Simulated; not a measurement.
**Run report: SrNb, single-point calculation**

- system: SrNb (Fm-3m, 2 atoms in the cell)
- method: DFT, PBE, plane waves, PAW

The structure was made by swapping elements on the sites of another compound; it need not be a known phase.

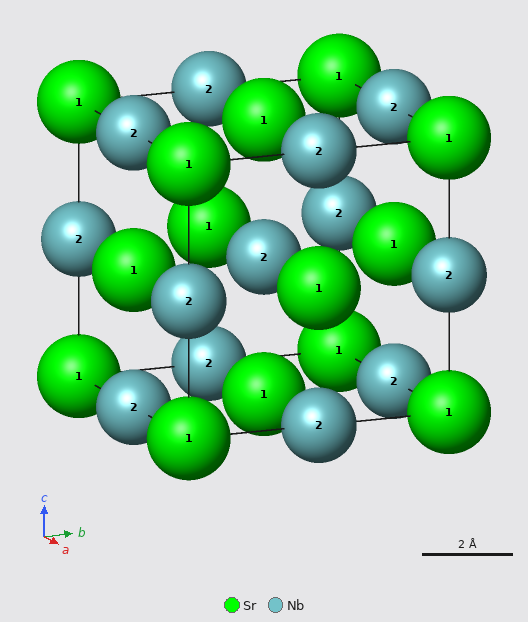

Figure 1. The structure as given in the input (spheres-only view of the cell 4 times as large as that of the calculation, set on its symmetry axes, seen slightly off an axis; atoms are numbered from 1 in the order of the input).

### What the run reported

| quantity | value |
| --- | --- |
| outcome | refused by the program |
| space group (tolerance 0.01 Å) | Fm-3m (225) |
| hardware | 1 thread of Intel Xeon @ 2.70GHz, 189 GiB of memory available, shared host |

### What went wrong

The input was spoiled on purpose: an unknown element (`crystal.atoms[0].symbol`). The program refused the input: “YAML parse error: error: line 7 column 17: `SRx` is not an element symbol (H … Og, case-exact) --> <input>:7:17 | 5 | - [3.1470113204, 3.1470113204, 0.0] 6 | atoms: 7 | - { symbol: SRx, position: [0.0, 0.0, 0.0] } | ^ `SRx` is not an element symbol (H … Og, case-exact) 8 | - { symbol: Nb, position: [0.5, 0.5, 0.5] } 9 …”

### Input
```yaml
crystal:
  lattice:
    - [0.0, 3.1470113204, 3.1470113204]
    - [3.1470113204, 0.0, 3.1470113204]
    - [3.1470113204, 3.1470113204, 0.0]
  atoms:
    - { symbol: SRx, position: [0.0, 0.0, 0.0] }
    - { symbol: Nb, position: [0.5, 0.5, 0.5] }
basis:
  ecutwfc: 420
kpoints:
  mp_grid: { grid: [16, 16, 16] }
hamiltonian:
  xc: pbe
scf:
  occupations: { method: gaussian, width: 0.1 }
  max_iter: 80
output:
  forces: true
  eigenvalues: true
  stress: true
```

Launch command:
```bash
dft run input.yaml --threads 1 --pin off --max-ram 2560MiB --backend cpu --events-out ev --progress --plain --runs-dir out
```

### What the program printed
```
Error: YAML parse error: error: line 7 column 17: `SRx` is not an element symbol (H … Og, case-exact)
 --> <input>:7:17
  |
5 |     - [3.1470113204, 3.1470113204, 0.0]
6 |   atoms:
7 |     - { symbol: SRx, position: [0.0, 0.0, 0.0] }
  |                 ^ `SRx` is not an element symbol (H … Og, case-exact)
8 |     - { symbol: Nb, position: [0.5, 0.5, 0.5] }
9 | basis:
  |
```

The run behind this (2 atoms in its input) lasted 0.03 s of wall time on one thread of Intel Xeon at 2.7 GHz. The machine was shared with other jobs. The program was a development build.
